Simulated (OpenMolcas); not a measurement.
**Run report: O2, single-point calculation (part 1 of 2)**

- system: O2, multiplicity 3
- method: HF/ANO-R0, ROHF, sfX2C (OpenMolcas 26.06)

The geometry comes from this level: PBE0-D4/def2-TZVP.

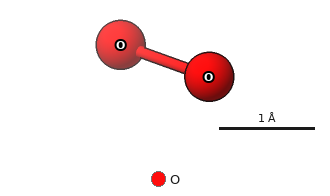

**Figure 1.** The structure as given in the input (ball-and-stick view, seen at an oblique angle). Bond lengths as drawn: O–O 1.19 Å.

Results in brief

| quantity | value |
| --- | --- |
| outcome | converged |
| total energy | −149.594147 hartree |
| basis functions | 10 |
| dipole moment | 0.00 debye |
| hardware | 1 thread of Intel Xeon (Granite Rapids), 64 GiB of memory available, shared host |
| wall time | 1.6 s |
| peak memory | 0.37 GiB |

The input
```
* O2 Hartree-Fock
&GATEWAY
XBAS
O.ANO-R0
End of Basis
ZMAT
O1
O2 1 1.192806
End of ZMAT
Finite
RX2C
&SEWARD
&SCF
UHF
Spin=3
PrOrbitals=1 2
&RASSCF
FileOrb=$Project.UnaOrb
Spin=3
Nactel=2 0 0
Inactive=7
Ras2=2
OutOrbitals=Canonical
OrbListing=Few
```

Launch command:
```bash
export MOLCAS_MEM=1860
pymolcas step1.inp > step1.log
```

Log
```
--- Start Module: gateway ---

                                              &GATEWAY

                       available to each process: 1.9 GB of memory, 1 thread

++    Symmetry information:
      ---------------------

                    Character Table for C1

                             E
                    a        1  x, y, xy, Rz, z, xz, Ry, yz, Rx, I
--

++    Basis set information:
      ----------------------

      Basis set label: O.ANO-R...2S1P.

      Electronic valence basis set:
      ------------------
      Associated Effective Charge   8.000000 au
      Associated Actual Charge      8.000000 au
      Nuclear Model: Finite nucleus - Gaussian distribution
        Gaussian exponent, Xi/bohr**(-2):  5.86314E+08

      Shell  nPrim  nBasis  Cartesian Spherical Contaminant
         s      13       2        X
         p       8       1        X
--

++    Molecular structure info:
      -------------------------

                    ************************************************
                    **** Cartesian Coordinates / bohr, angstrom ****
                    ************************************************

     Center  Label                x              y              z                     x              y              z
        1      O1               0.000000       0.000000       0.000000              0.000000       0.000000       0.000000
        2      O2               0.000000       0.000000       2.254077              0.000000       0.000000       1.192806
--

            Nuclear Potential Energy             28.39300060 au

--- Stop Module: gateway /rc=_RC_ALL_IS_WELL_ ---

--- Start Module: seward ---

                                              &SEWARD

                       available to each process: 1.9 GB of memory, 1 thread

               SEWARD will generate:
                  Multipole Moment integrals up to order  2
                  Kinetic Energy integrals
                  Nuclear Attraction integrals (finite nuclei - Gaussian type)
                  One-Electron Hamiltonian integrals
                  Velocity integrals
                  Relativistic X2C integrals
                  Orbital angular momentum around (  0.0000   0.0000   1.1270 )
                  Velocity quadrupole around (  0.0000   0.0000   1.1270 )
                  Two-Electron Repulsion integrals

                   Integrals are discarded if absolute value <: 1.00E-14
                   Integral cutoff threshold is set to       <: 1.00E-16

            Nuclear Potential Energy             28.39300060 au

      Basis set specifications :
      Symmetry species         a
      Basis functions           10

--- Stop Module: seward /rc=_RC_ALL_IS_WELL_ ---

--- Start Module: scf ---

                                                &SCF

                       available to each process: 1.9 GB of memory, 1 thread

++    Input section:
      --------------

      Header of the integral files:

      Cartesian coordinates in angstrom:
      -----------------------------------------------------
      No.  Label        X            Y            Z
      -----------------------------------------------------
       1   O1         0.00000000   0.00000000   0.00000000
       2   O2         0.00000000   0.00000000   1.19280600
      -----------------------------------------------------
      Nuclear repulsion energy =   28.39300060
--

++    Orbital specifications:
      -----------------------

      Symmetry species               1
                                     a
      Frozen orbitals                0
      Start temperature = 0.500
      End temperature   = 0.010
      Temperature Factor= 0.460
      Deleted orbitals               0
      Total number of orbitals      10
      Number of basis functions     10
--

      Molecular charge                           0.000

++    Optimization specifications:
      ----------------------------

      SCF Algorithm: Conventional USCF
      D(i)-D(i-1) density differences are used
      Number of density matrices in core                 5
      Maximum number of NDDO SCF iterations            400
      Maximum number of HF SCF iterations              400
      Threshold for SCF energy change             1.00E-09
      Threshold for density matrix                1.00E-04
      Threshold for Fock matrix                   1.50E-04
      Threshold for linear dependence             1.00E-09
      Threshold at which DIIS is turned on        1.50E-01
      Maximum depth in the DIIS procedure                5
      Maximum depth in the BFGS Hessian update          30
      Threshold at which QNR/C2DIIS is turned on  7.50E-02
      Threshold for Norm(delta) (QNR/C2DIIS)      1.00E-03
      All orbitals punched on: UHFORB
--

      Input vectors read from INPORB
      Orbital file label: *Guess orbitals

++ Convergence information
                               UHF SCF        iterations: Energy and convergence statistics

Iter     Tot. SCF        One-elec.       Two-elec.     Energy      Max Dij or  Max Fij      DNorm      TNorm      AccCon     Time
         Energy          Energy          Energy        Change      Delta Norm                                                in Sec.
   1  -147.542017220  -264.982659216    89.047641394   0.00E+00    4.11E-02*   1.09E-01*    6.19E+00   3.56E+01   None         0.
   2  -148.639968845  -264.580397331    87.547427885  -1.10E+00*   8.09E-03*   2.12E-02*    2.52E+00   3.53E+01   EDIIS        0.
   3  -149.399106092  -264.251914965    86.459808272  -7.59E-01*   1.88E-02*   2.78E-02*    1.93E+00   3.51E+01   EDIIS        0.
   4  -149.594134861  -264.188048413    86.200912951  -1.95E-01*   1.78E-02*   1.49E-02*    4.45E-01   3.51E+01   EDIIS        0.
   5  -149.596003997  -264.177743043    86.188738445  -1.87E-03*   6.42E-03*   5.36E-03*    4.15E-02   3.51E+01   EDIIS        0.
   6  -149.596032242  -264.175071829    86.186038986  -2.82E-05*   2.38E-03*   1.98E-03*    1.57E-02   3.51E+01   EDIIS        0.

       Fermi aufbau procedure completed!
      nOcc(alpha)=    9
      nOcc(beta) =    7

   7  -149.596036610  -264.174354288    86.185317077  -4.37E-06*   1.18E-04*   1.26E-03*    6.15E-03   3.51E+01   c2DIIS       0.
   8  -149.596037448  -264.174022679    86.184984630  -8.38E-07*   3.57E-05    2.84E-05     3.22E-04   3.51E+01   QNRc2DIIS    0.
   9  -149.596037449  -264.174059038    86.185020988  -7.05E-10    1.30E-05    8.08E-06     8.27E-05   3.51E+01   QNRc2DIIS    0.

       Convergence after   9 Iterations
--

 *****************************************************************************************************************************
 *                                             SCF/KS-DFT Program, Final results                                             *
 *                                                       Final Results                                                       *
 *****************************************************************************************************************************

::    Total SCF energy                               -149.5960374490
      One-electron energy                            -264.1740590378
      Two-electron energy                              86.1850209878
      Nuclear repulsion energy                         28.3930006009
      Kinetic energy (interpolated)                   152.8483382499
      Virial theorem                                    0.9787220402
      Total spin, S(S+1)                                2.0036746046
      Total spin, S                                     1.0012243685
      Max non-diagonal density matrix element           0.0000124470
      Max non-diagonal Fock matrix element              0.0000029115

      All orbitals with orbital energies smaller than  E(LUMO)+0.5 are printed

++    Molecular orbitals:
      -------------------

      Title: UHF orbitals (alpha)

      Molecular orbitals for symmetry species 1: a

      Basis set list:
        1 O1     1s
        2 O1     2s
        3 O1     2px
        4 O1     2py
        5 O1     2pz
        6 O2     1s
        7 O2     2s
        8 O2     2px
        9 O2     2py
       10 O2     2pz

  Index Energy  Occupation Coefficients ...

    1  -20.5314    1.0000          1 O1     1s     ( 0.707),     6 O2     1s     ( 0.707),

    2  -20.5309    1.0000          1 O1     1s     (-0.707),     6 O2     1s     ( 0.707),

    3   -1.6487    1.0000          2 O1     2s     ( 0.555),     7 O2     2s     ( 0.555),

    4   -1.0891    1.0000          2 O1     2s     (-0.747),     7 O2     2s     ( 0.747),

    5   -0.7625    1.0000          3 O1     2px    ( 0.646),     8 O2     2px    ( 0.646),

    6   -0.7625    1.0000          4 O1     2py    ( 0.646),     9 O2     2py    ( 0.646),

    7   -0.6330    1.0000          2 O1     2s     ( 0.333),     5 O1     2pz    (-0.628),     7 O2     2s     ( 0.333),    10 O2     2pz    ( 0.628),

    8   -0.4507    1.0000          4 O1     2py    (-0.778),     9 O2     2py    ( 0.778),

    9   -0.4507    1.0000          3 O1     2px    (-0.778),     8 O2     2px    ( 0.778),

   10    0.6767    0.0000          2 O1     2s     ( 0.588),     5 O1     2pz    ( 0.927),     7 O2     2s     (-0.588),    10 O2     2pz    ( 0.927),

--

++    Static properties:
      ------------------

      LoProp Charges per center

                   O1       O2
      Nuclear      8.0000   8.0000
      Electronic  -8.0000  -8.0000

      Total       -0.0000  -0.0000
--

      All orbitals with orbital energies smaller than  E(LUMO)+0.5 are printed

++    Molecular orbitals:
      -------------------

      Title: UHF orbitals (beta)

      Molecular orbitals for symmetry species 1: a

      Basis set list:
        1 O1     1s
        2 O1     2s
        3 O1     2px
        4 O1     2py
        5 O1     2pz
        6 O2     1s
        7 O2     2s
        8 O2     2px
        9 O2     2py
       10 O2     2pz

  Index Energy  Occupation Coefficients ...

    1  -20.4819    1.0000          1 O1     1s     ( 0.707),     6 O2     1s     ( 0.707),

    2  -20.4805    1.0000          1 O1     1s     (-0.707),     6 O2     1s     ( 0.707),

    3   -1.5198    1.0000          2 O1     2s     ( 0.538),     7 O2     2s     ( 0.538),

    4   -0.9021    1.0000          2 O1     2s     (-0.710),     7 O2     2s     ( 0.710),

    5   -0.5804    1.0000          2 O1     2s     ( 0.359),     5 O1     2pz    (-0.619),     7 O2     2s     ( 0.359),    10 O2     2pz    ( 0.619),

    6   -0.4899    1.0000          3 O1     2px    ( 0.646),     8 O2     2px    ( 0.646),

    7   -0.4899    1.0000          4 O1     2py    ( 0.646),     9 O2     2py    ( 0.646),

    8    0.2497    0.0000          4 O1     2py    (-0.779),     9 O2     2py    ( 0.779),

    9    0.2497    0.0000          3 O1     2px    (-0.779),     8 O2     2px    ( 0.779),

--

++    Molecular charges:
      ------------------

      Mulliken charges per centre and basis function type
      ---------------------------------------------------

                            O1                      O2
                     alpha        beta       alpha        beta
      1s           1.0001      1.0001      1.0001      1.0001
      2s           0.9395      0.9125      0.9395      0.9125
      2px          1.0000      0.5000      1.0000      0.5000
      2pz          0.5604      0.5874      0.5604      0.5874
      2py          1.0000      0.5000      1.0000      0.5000
      Total        4.5000      3.5000      4.5000      3.5000
      Total              8.0000                  8.0000

      Charge           -0.0000                  0.0000

      Total electronic charge=   16.000000

      Total            charge=   -0.000000
--

++    Static properties:
      ------------------

      LoProp Charges per center

                   O1       O2
      Nuclear      8.0000   8.0000
      Electronic  -8.0000  -8.0000

      Total       -0.0000  -0.0000
--

++    Natural Bond Order analysis
      ---------------------------
      Based on LoProp computed density
      -------------------------------------------------------------------------------------
      Atom A       Atom B       Bond Order
        O1           O2             0.744
      -------------------------------------------------------------------------------------
      NBO located      1.487 electrons involved in    1 bonds.
      NBO located      1.000 non-bonded electrons on atom O1
      NBO located      1.000 non-bonded electrons on atom O2
      The remaining    4.772 electrons are to be considered as diffuse
--
```
